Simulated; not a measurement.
# States layer by layer in six layers of 1T-PtSSe

The density of states of six layers of 1T-PtSSe, projected onto the atoms of each layer (PBE-D3(BJ), 18 × 18 k-points in the plane). Symbols along the top name the layers, the dashed line is the Fermi level. The brightest or darkest 1 % of values share one colour.

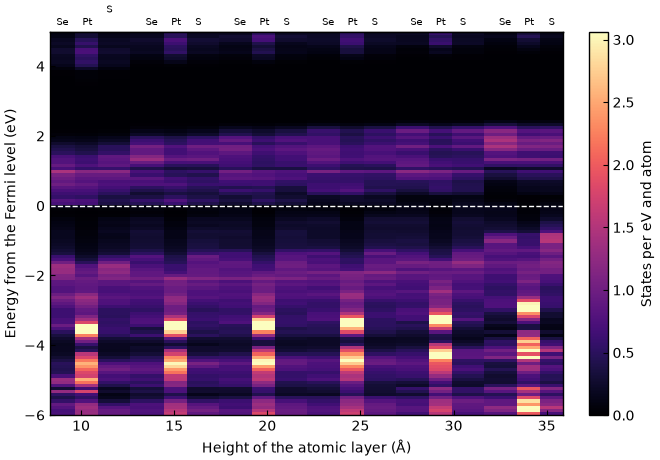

Within 1 eV of the Fermi level the Se layer at 9.0 Å has the most states, 0.49 per eV and atom, and the Pt layer at 34.1 Å the fewest, 0.21. Spin–orbit coupling is left out. Whether such a sheet can be made isn't tested here.

Values given without a source come from calculations.

Cost of the run (SCF, bands and DOS, PBE-D3(BJ), PtSeS, 18 atoms, k-mesh 18×18×1, cutoff 420 eV): 7.3 min of wall time on 4 threads of Arm Neoverse N1, shared host.
